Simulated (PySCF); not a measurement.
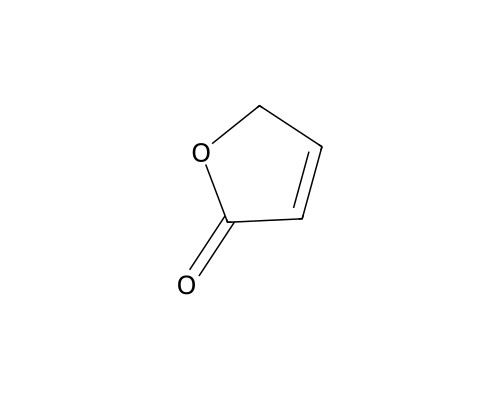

The drawing above gives the connectivity. The geometry was computed by an optimisation with PBE0-D3(BJ)/def2-SVP. No frequency run is at hand to confirm it as a minimum.

What does the molecule look like in three dimensions?

The molecule is C₄H₄O₂. SMILES: `O=C1C=CCO1`. Independent rings (smallest set): 1 of 5 members. Among its groups: ester, alkene. The point group is Cs. Coordination: 3 C trigonal planar; 1 C tetrahedral; 1 O bent.

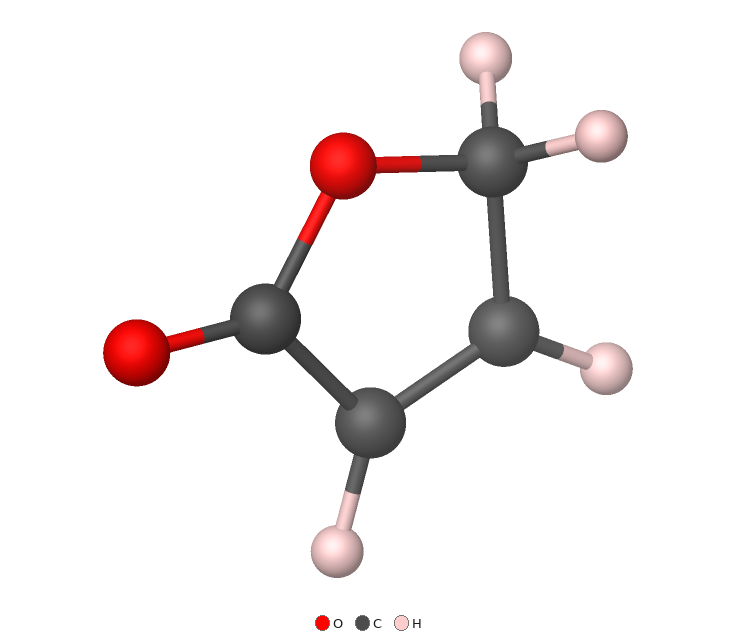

Time and hardware: the PBE0-D3(BJ)/def2-SVP geometry optimisation behind this (10 atoms in its input) took 22 s of wall time on one thread (processor not recorded).
